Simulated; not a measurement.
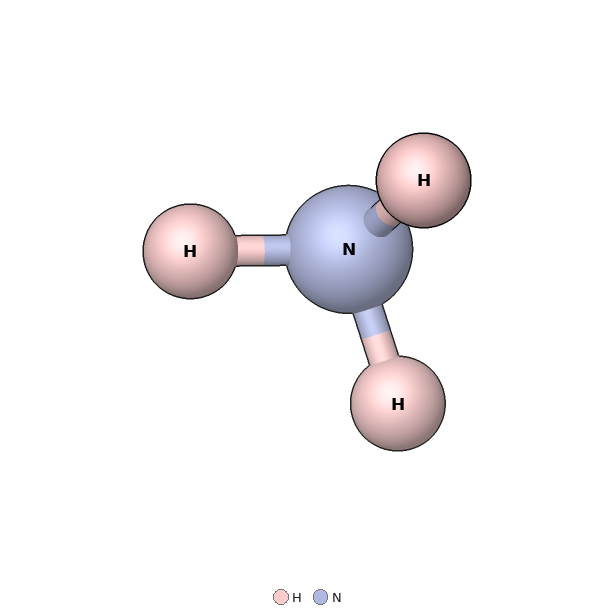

Figure made from data computed with an electronic-structure code.

Rendered structure (ball-and-stick style).

Question: Which formula does it have?

Answer: NH3, 4 atoms: 1 nitrogen and 3 hydrogen.

Question: How many sets of symmetry-equivalent atoms are there?

Answer: 2: 3 H, 1 N.

Question: Give the symmetry (Schoenflies symbol).

Answer: C3v.

Question: How many bonds of each kind are drawn?

Answer: 3 N–H. Sticks follow a distance rule.

Cost: the PBE0-D4/def2-TZVP relaxation behind this (4 atoms in its input) needed 0.55 s of wall time on 8 threads of AMD EPYC 7R43. The host was shared, and the program was a development build.
